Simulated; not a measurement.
**Run report: Mg2B, geometry relaxation (part 1 of 3)**

The run: geometry relaxation of Mg2B (R-3m, 3 atoms in the cell). Method and program: DFT, PBEsol, PAW with the program's default frozen-core files, scalar-relativistic, no spin polarisation.

The structure was built on a prototype by a generator; it need not be a known phase. It belongs to a series of runs on one base structure; here: cell and atoms relaxed, PAW files. Figures and captions count atoms from 1; the log counts them from 0 in places.

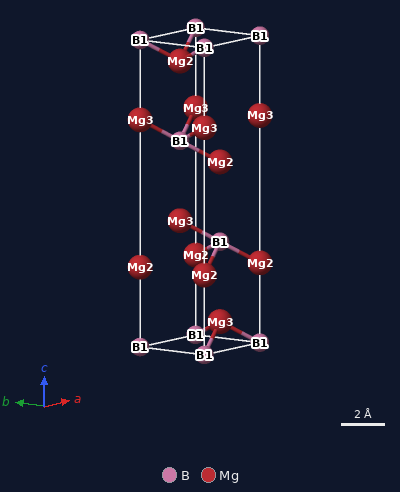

**Figure 1.** The structure as given in the input (ball-and-stick view of the cell 3 times as large as that of the calculation, set on its symmetry axes, seen at an oblique angle; atoms are numbered from 1 in the order of the input).

## The input
```yaml
crystal:
  lattice:
    - [1.6432166407, -0.9487115698, 5.0391976981]
    - [0.0, 1.8974231397, 5.0391976981]
    - [-1.6432166407, -0.9487115698, 5.0391976981]
  atoms:
    - { symbol: B, position: [0.0, 0.0, 0.0] }
    - { symbol: Mg, position: [0.26, 0.26, 0.26] }
    - { symbol: Mg, position: [0.74, 0.74, 0.74] }
kpoints:
  mp_grid: { grid: [13, 13, 13] }
scf:
  occupations: { method: fermi_dirac, width: 0.05 }
hamiltonian:
  xc: pbesol
  pseudopotentials: { kind: paw }
output:
  forces: true
  stress: true
relax:
  f_tol: 0.005
  max_steps: 50
  cell: {}
```

Launch command:
```bash
dft run input.yaml --threads 1 --pin off --max-ram 3072MiB --backend cpu --events-out ev --progress --plain --runs-dir out
```

## What the program printed
```
basis.fft_grid_basis auto: the FFT boxes are laid along the combinations [[1, 0, -1], [0, 1, -1], [0, 0, 1]] of the cell's own vectors, 3.286, 3.286 and 5.385 Å long. The dense box has 24×24×36 points. Along the cell's own vectors, as sized, it would have 36×36×36, 2.25 times as many. Of the 12 symmetry operations that the crystal satisfies within crystal.symmetry.tolerance (time reversal apart; of a slab, those that keep its plane) the dense box along the cell's own vectors carries 12, and the one as laid loses 8 of those. basis.fft_grid_basis: typed keeps the cell's own vectors: state it where this run's energies or levels are differenced outside the engine with another run's, or held beside a run that keeps those vectors.
Engine: dft, aarch64-unknown-linux-gnu
Pseudopotentials: kind: paw
Pseudopotential: B, paw, valence charge 3, recommended cutoff 420 eV (normal), B.paw
Pseudopotential: Mg, paw, valence charge 10, recommended cutoff 420 eV (normal), Mg.paw
Functional definition: PBEsol
  exchange = pbesol_x
  correlation = pbesol_c
Crystal: 3 atoms, lattice volume = 47.135 Å³
Basis set: ecut = 420 eV, 935 PW (Γ), FFT grids on a1−a3, a2−a3, a3, exchange–correlation on 48×48×72 points (8 copies of the dense FFT grid, shifted against one another)
Bands: 16, of which v1, the nominal top of the filled ones, is band 12 counted from 1 (11 counted from 0)
Symmetry: 12 space group operations
Space group: R-3m (ITA 166), of the structure as read, at distance tolerance 3.6e-5 Å
k-points: 231 of 2197
Non-local potential: B, projectors of the file, l = 0: 2, l = 1: 2, l = 2: 1
Non-local potential: Mg, projectors of the file, l = 0: 3, l = 1: 2, l = 2: 1
PAW form: soft (Blöchl's): semilocal exchange-correlation on the pseudo side does not see the compensation charge
PAW frozen core: B, regenerated for the run's functional, and the local potential with it (the file was generated under x = pbe(κ = 0.804, μ = 0.2195149727645171), c = pbe(β = 0.06672455060314922))
PAW frozen core: Mg, regenerated for the run's functional, and the local potential with it (the file was generated under x = pbe(κ = 0.804, μ = 0.2195149727645171), c = pbe(β = 0.06672455060314922))
PAW one-centre angular grid: B, 110 points (default); XC on 64 Gauss nodes
PAW one-centre angular grid: Mg, 110 points (default); XC on 64 Gauss nodes
Initial density: superposition of atomic densities (neutral atoms: chi_scale 0, normalization atom), corrected by the library's trained network
Initial wavefunctions: pseudopotential atomic-orbital guess
Functional: x = pbesol(κ = 0.804, μ = 0.12345679012345678), c = pbesol(β = 0.046)
SCF iter   1: F=—  HF=-3974.587064 eV  |F-HF|=—  |Δ(HF+E_count)|=         —  Δρ=3.78e-3  dr2=7.28e-3  ethr=1.77e-3  ⟨swp⟩=5.7  Hψ=18539  notcnv=0
preconditioner: auto → Kerker (q_TF=auto, 2.421 Å⁻¹)  [metal: Δε(μ)=0.010 eV  Ē_g=7.921 eV  σ=0.050 eV  W_gap=0.05  n_scr=14 (ndim 8)  ℏωp=14.3 eV  f_vac=0.000  D(μ)=1.18/eV (n_scr^D=2)]
SCF iter   2: F=—  HF=-3974.584554 eV  |F-HF|=—  |Δ(HF+E_count)|=   2.51e-3  Δρ=2.04e-3  dr2=1.98e-3  ethr=3.16e-5  ⟨swp⟩=1.0  Hψ=5544  notcnv=0
SCF iter   3: F=—  HF=-3974.583912 eV  |F-HF|=—  |Δ(HF+E_count)|=   6.42e-4  Δρ=4.05e-4  dr2=1.05e-4  ethr=8.60e-6  ⟨swp⟩=3.0  Hψ=6403  notcnv=0
SCF iter   4: F=—  HF=-3974.583886 eV  |F-HF|=—  |Δ(HF+E_count)|=   2.67e-5  Δρ=2.18e-4  dr2=1.19e-5  ethr=4.55e-7  ⟨swp⟩=2.0  Hψ=6295  notcnv=0
SCF iter   5: F=—  HF=-3974.583856 eV  |F-HF|=—  |Δ(HF+E_count)|=   2.91e-5  Δρ=6.98e-5  dr2=1.62e-6  ethr=5.17e-8  ⟨swp⟩=2.0  Hψ=5541  notcnv=0
SCF iter   6: F=—  HF=-3974.583856 eV  |F-HF|=—  |Δ(HF+E_count)|=   6.49e-7  Δρ=3.08e-5  dr2=1.63e-7  ethr=7.03e-9  ⟨swp⟩=2.0  Hψ=5941  notcnv=0
SCF iter   7: F=-3974.583856 eV  HF=-3974.583856 eV  |F-HF|=1.02e-8  |Δ(HF+E_count)|=   2.19e-7  Δρ=5.59e-6  dr2=8.27e-9  ethr=4.35e-10  ⟨swp⟩=4.0  Hψ=10969  notcnv=0
SCF 1 converged in 7 iterations: F = -3974.583856 eV  dr2 = 8.27e-9
  greatest PAW one-centre occupation: 1.000 electrons in one spin orbital (limit 2), on the Mg atom at site 2 (counted from 0), in its partial waves of l = 0
relax step   1: F+E_penalty+E_count = -3974.58385551 eV  Δ(F+E_penalty+E_count) = +0.000e0 eV  max|allowed force component| = 1.432e0 eV/Å  Δτ_max = 0.0000 Å  P = +13.918 GPa  Ω = 47.135 Å³  (7 SCF iters, dr2 threshold 1.00e-7 eV, accepted)
Crystal: 3 atoms, lattice volume = 49.824 Å³
Basis set: ecut = 420 eV, 977 PW (Γ), FFT grids on a1−a3, a2−a3, a3, exchange–correlation on 48×48×72 points (8 copies of the dense FFT grid, shifted against one another)
Initial density: handed on by an earlier stage of this run
Initial wavefunctions: those handed on with the density
iter 1 solved again at ethr=1.08e-3 eV; its pass at ethr=3.10e-3 eV (dr2=2.48e-1 eV) is discarded
SCF iter   1: F=—  HF=-3974.991045 eV  |F-HF|=—  |Δ(HF+E_count)|=         —  Δρ=1.30e-2  dr2=2.48e-1  ethr=1.08e-3  ⟨swp⟩=1.0  Hψ=24824  notcnv=0
preconditioner: auto → Kerker (q_TF=auto, 2.398 Å⁻¹)  [metal: Δε(μ)=0.014 eV  Ē_g=7.505 eV  σ=0.050 eV  W_gap=0.07  n_scr=14 (ndim 8)  ℏωp=13.9 eV  f_vac=0.000  D(μ)=1.28/eV (n_scr^D=2)]
SCF iter   2: F=—  HF=-3974.947310 eV  |F-HF|=—  |Δ(HF+E_count)|=   4.37e-2  Δρ=5.35e-3  dr2=4.49e-2  ethr=1.08e-3  ⟨swp⟩=2.0  Hψ=4620  notcnv=0
SCF iter   3: F=—  HF=-3974.937946 eV  |F-HF|=—  |Δ(HF+E_count)|=   9.36e-3  Δρ=9.24e-4  dr2=8.43e-4  ethr=1.95e-4  ⟨swp⟩=2.0  Hψ=5140  notcnv=0
SCF iter   4: F=—  HF=-3974.937763 eV  |F-HF|=—  |Δ(HF+E_count)|=   1.83e-4  Δρ=1.96e-4  dr2=2.42e-5  ethr=3.67e-6  ⟨swp⟩=1.7  Hψ=4677  notcnv=0
SCF iter   5: F=—  HF=-3974.937785 eV  |F-HF|=—  |Δ(HF+E_count)|=   2.17e-5  Δρ=5.71e-5  dr2=2.07e-6  ethr=1.05e-7  ⟨swp⟩=2.7  Hψ=6288  notcnv=0
SCF iter   6: F=—  HF=-3974.937784 eV  |F-HF|=—  |Δ(HF+E_count)|=   7.62e-7  Δρ=1.72e-5  dr2=3.08e-7  ethr=1.30e-9  ⟨swp⟩=4.0  Hψ=12575  notcnv=0
SCF iter   7: F=-3974.937784 eV  HF=-3974.937784 eV  |F-HF|=3.15e-10  |Δ(HF+E_count)|=   3.96e-8  Δρ=4.33e-6  dr2=1.08e-8  ethr=1.30e-9  ⟨swp⟩=4.0  Hψ=10647  notcnv=0
SCF 2 converged in 7 iterations: F = -3974.937784 eV  dr2 = 1.08e-8
relax step   2: F+E_penalty+E_count = -3974.93778384 eV  Δ(F+E_penalty+E_count) = -3.539e-1 eV  max|allowed force component| = 3.637e-1 eV/Å  Δτ_max = 0.0759 Å  P = +5.220 GPa  Ω = 49.824 Å³  energy of the carried Pulay correction = -7.271e-4 eV  (7 SCF iters, dr2 threshold 3.00e-7 eV, accepted)
Crystal: 3 atoms, lattice volume = 53.831 Å³
Basis set: ecut = 420 eV, 1037 PW (Γ), FFT grids on a1−a3, a2−a3, a3, exchange–correlation on 48×48×72 points (8 copies of the dense FFT grid, shifted against one another)
iter 1 solved again at ethr=1.03e-4 eV; its pass at ethr=3.10e-3 eV (dr2=2.38e-2 eV) is discarded
SCF iter   1: F=—  HF=-3975.052713 eV  |F-HF|=—  |Δ(HF+E_count)|=         —  Δρ=4.88e-3  dr2=2.39e-2  ethr=1.03e-4  ⟨swp⟩=1.0  Hψ=23548  notcnv=0
preconditioner: auto → Kerker (q_TF=auto, 2.368 Å⁻¹)  [metal: Δε(μ)=0.023 eV  Ē_g=7.278 eV  σ=0.050 eV  W_gap=0.11  n_scr=14 (ndim 8)  ℏωp=13.4 eV  f_vac=0.000  D(μ)=1.28/eV (n_scr^D=8)]
SCF iter   2: F=—  HF=-3975.048027 eV  |F-HF|=—  |Δ(HF+E_count)|=   4.69e-3  Δρ=2.29e-3  dr2=4.68e-3  ethr=1.03e-4  ⟨swp⟩=1.9  Hψ=4173  notcnv=0
SCF iter   3: F=—  HF=-3975.047022 eV  |F-HF|=—  |Δ(HF+E_count)|=   1.00e-3  Δρ=4.49e-4  dr2=1.06e-4  ethr=2.03e-5  ⟨swp⟩=1.9  Hψ=4459  notcnv=0
SCF iter   4: F=—  HF=-3975.047042 eV  |F-HF|=—  |Δ(HF+E_count)|=   1.96e-5  Δρ=8.89e-5  dr2=5.44e-6  ethr=4.61e-7  ⟨swp⟩=1.2  Hψ=3805  notcnv=0
SCF iter   5: F=—  HF=-3975.047042 eV  |F-HF|=—  |Δ(HF+E_count)|=   1.33e-7  Δρ=2.87e-5  dr2=5.84e-7  ethr=2.36e-8  ⟨swp⟩=2.0  Hψ=6302  notcnv=0
SCF iter   6: F=-3975.047041 eV  HF=-3975.047041 eV  |F-HF|=1.95e-8  |Δ(HF+E_count)|=   1.50e-7  Δρ=9.09e-6  dr2=7.24e-8  ethr=1.30e-9  ⟨swp⟩=4.0  Hψ=11429  notcnv=0
SCF 3 converged in 6 iterations: F = -3975.047041 eV  dr2 = 7.24e-8
relax step   3: F+E_penalty+E_count = -3975.04704141 eV  Δ(F+E_penalty+E_count) = -1.093e-1 eV  max|allowed force component| = 5.564e-2 eV/Å  Δτ_max = 0.0213 Å  P = +0.036 GPa  Ω = 53.831 Å³  energy of the carried Pulay correction = -1.739e-3 eV  (6 SCF iters, dr2 threshold 3.00e-7 eV, accepted)
Crystal: 3 atoms, lattice volume = 53.700 Å³
Basis set: ecut = 420 eV, 1035 PW (Γ), FFT grids on a1−a3, a2−a3, a3, exchange–correlation on 48×48×72 points (8 copies of the dense FFT grid, shifted against one another)
iter 1 solved again at ethr=1.10e-5 eV; its pass at ethr=3.10e-3 eV (dr2=2.54e-3 eV) is discarded
SCF iter   1: F=—  HF=-3975.122499 eV  |F-HF|=—  |Δ(HF+E_count)|=         —  Δρ=2.29e-3  dr2=2.52e-3  ethr=1.10e-5  ⟨swp⟩=2.8  Hψ=26303  notcnv=0
preconditioner: auto → Kerker (q_TF=auto, 2.369 Å⁻¹)  [metal: Δε(μ)=0.013 eV  Ē_g=7.275 eV  σ=0.050 eV  W_gap=0.07  n_scr=14 (ndim 8)  ℏωp=13.4 eV  f_vac=0.000  D(μ)=1.45/eV (n_scr^D=14)]
SCF iter   2: F=—  HF=-3975.122665 eV  |F-HF|=—  |Δ(HF+E_count)|=   1.66e-4  Δρ=1.46e-3  dr2=1.25e-3  ethr=1.09e-5  ⟨swp⟩=1.0  Hψ=3696  notcnv=0
SCF iter   3: F=—  HF=-3975.122768 eV  |F-HF|=—  |Δ(HF+E_count)|=   1.03e-4  Δρ=2.63e-4  dr2=8.68e-5  ethr=5.45e-6  ⟨swp⟩=1.0  Hψ=3707  notcnv=0
SCF iter   4: F=—  HF=-3975.122746 eV  |F-HF|=—  |Δ(HF+E_count)|=   2.17e-5  Δρ=7.51e-5  dr2=4.22e-6  ethr=3.77e-7  ⟨swp⟩=1.0  Hψ=3702  notcnv=0
SCF iter   5: F=-3975.122746 eV  HF=-3975.122746 eV  |F-HF|=1.67e-7  |Δ(HF+E_count)|=   1.66e-7  Δρ=2.07e-5  dr2=2.66e-7  ethr=1.30e-9  ⟨swp⟩=3.0  Hψ=15207  notcnv=0
SCF 4 converged in 5 iterations: F = -3975.122746 eV  dr2 = 2.66e-7
relax step   4: F+E_penalty+E_count = -3975.12274561 eV  Δ(F+E_penalty+E_count) = -7.570e-2 eV  max|allowed force component| = 1.112e-1 eV/Å  Δτ_max = 0.0233 Å  P = -1.326 GPa  Ω = 53.700 Å³  energy of the carried Pulay correction = -1.707e-3 eV  (5 SCF iters, dr2 threshold 3.00e-7 eV, accepted)
Crystal: 3 atoms, lattice volume = 52.961 Å³
iter 1 solved again at ethr=1.40e-5 eV; its pass at ethr=3.10e-3 eV (dr2=3.21e-3 eV) is discarded
SCF iter   1: F=—  HF=-3975.222616 eV  |F-HF|=—  |Δ(HF+E_count)|=         —  Δρ=2.06e-3  dr2=3.01e-3  ethr=1.40e-5  ⟨swp⟩=2.0  Hψ=25314  notcnv=0
preconditioner: auto → Kerker (q_TF=auto, 2.374 Å⁻¹)  [metal: Δε(μ)=0.018 eV  Ē_g=7.337 eV  σ=0.050 eV  W_gap=0.09  n_scr=14 (ndim 8)  ℏωp=13.5 eV  f_vac=0.000  D(μ)=1.37/eV (n_scr^D=14)]
SCF iter   2: F=—  HF=-3975.222626 eV  |F-HF|=—  |Δ(HF+E_count)|=   1.03e-5  Δρ=1.38e-3  dr2=1.37e-3  ethr=1.31e-5  ⟨swp⟩=1.0  Hψ=3696  notcnv=0
SCF iter   3: F=—  HF=-3975.222659 eV  |F-HF|=—  |Δ(HF+E_count)|=   3.26e-5  Δρ=2.10e-4  dr2=2.72e-5  ethr=5.94e-6  ⟨swp⟩=1.9  Hψ=4138  notcnv=0
SCF iter   4: F=—  HF=-3975.222651 eV  |F-HF|=—  |Δ(HF+E_count)|=   8.19e-6  Δρ=4.51e-5  dr2=2.65e-6  ethr=1.18e-7  ⟨swp⟩=2.2  Hψ=4824  notcnv=0
SCF iter   5: F=—  HF=-3975.222651 eV  |F-HF|=—  |Δ(HF+E_count)|=   9.61e-8  Δρ=2.05e-5  dr2=4.27e-7  ethr=1.30e-9  ⟨swp⟩=4.9  Hψ=14043  notcnv=0
SCF iter   6: F=-3975.222650 eV  HF=-3975.222650 eV  |F-HF|=6.77e-9  |Δ(HF+E_count)|=   7.85e-8  Δρ=4.79e-6  dr2=1.19e-8  ethr=1.30e-9  ⟨swp⟩=4.0  Hψ=10716  notcnv=0
SCF 5 converged in 6 iterations: F = -3975.222650 eV  dr2 = 1.19e-8
relax step   5: F+E_penalty+E_count = -3975.22265045 eV  Δ(F+E_penalty+E_count) = -9.990e-2 eV  max|allowed force component| = 1.530e-2 eV/Å  Δτ_max = 0.0047 Å  P = -1.891 GPa  Ω = 52.961 Å³  energy of the carried Pulay correction = -1.526e-3 eV  (6 SCF iters, dr2 threshold 3.00e-7 eV, accepted)
Crystal: 3 atoms, lattice volume = 51.491 Å³
Basis set: ecut = 420 eV, 1003 PW (Γ), FFT grids on a1−a3, a2−a3, a3, exchange–correlation on 48×48×72 points (8 copies of the dense FFT grid, shifted against one another)
iter 1 solved again at ethr=1.49e-5 eV; its pass at ethr=3.10e-3 eV (dr2=3.43e-3 eV) is discarded
SCF iter   1: F=—  HF=-3975.333884 eV  |F-HF|=—  |Δ(HF+E_count)|=         —  Δρ=2.35e-3  dr2=3.42e-3  ethr=1.49e-5  ⟨swp⟩=2.0  Hψ=25418  notcnv=0
preconditioner: auto → Kerker (q_TF=auto, 2.385 Å⁻¹)  [metal: Δε(μ)=0.006 eV  Ē_g=7.479 eV  σ=0.050 eV  W_gap=0.03  n_scr=14 (ndim 8)  ℏωp=13.7 eV  f_vac=0.000  D(μ)=1.48/eV (n_scr^D=14)]
SCF iter   2: F=—  HF=-3975.333565 eV  |F-HF|=—  |Δ(HF+E_count)|=   3.19e-4  Δρ=1.53e-3  dr2=1.65e-3  ethr=1.49e-5  ⟨swp⟩=1.0  Hψ=3696  notcnv=0
SCF iter   3: F=—  HF=-3975.333265 eV  |F-HF|=—  |Δ(HF+E_count)|=   3.01e-4  Δρ=2.41e-4  dr2=2.08e-5  ethr=7.16e-6  ⟨swp⟩=2.0  Hψ=4457  notcnv=0
SCF iter   4: F=—  HF=-3975.333248 eV  |F-HF|=—  |Δ(HF+E_count)|=   1.68e-5  Δρ=5.89e-5  dr2=3.28e-6  ethr=9.04e-8  ⟨swp⟩=2.2  Hψ=5946  notcnv=0
SCF iter   5: F=-3975.333248 eV  HF=-3975.333248 eV  |F-HF|=1.41e-8  |Δ(HF+E_count)|=   3.42e-7  Δρ=1.70e-5  dr2=2.38e-7  ethr=1.30e-9  ⟨swp⟩=3.4  Hψ=14306  notcnv=0
SCF 6 converged in 5 iterations: F = -3975.333248 eV  dr2 = 2.38e-7
relax step   6: F+E_penalty+E_count = -3975.33324759 eV  Δ(F+E_penalty+E_count) = -1.106e-1 eV  max|allowed force component| = 1.342e-1 eV/Å  Δτ_max = 0.0163 Å  P = -1.929 GPa  Ω = 51.491 Å³  energy of the carried Pulay correction = -1.158e-3 eV  (5 SCF iters, dr2 threshold 3.00e-7 eV, accepted)
Crystal: 3 atoms, lattice volume = 49.776 Å³
Basis set: ecut = 420 eV, 997 PW (Γ), FFT grids on a1−a3, a2−a3, a3, exchange–correlation on 48×48×72 points (8 copies of the dense FFT grid, shifted against one another)
iter 1 solved again at ethr=1.35e-5 eV; its pass at ethr=3.10e-3 eV (dr2=3.10e-3 eV) is discarded
```

Timing: the run behind this (3 atoms in its input) took 94 s of wall time on one thread of Arm Neoverse V1, with a peak memory of 0.43 GiB. The host was shared, and the program was a development build.
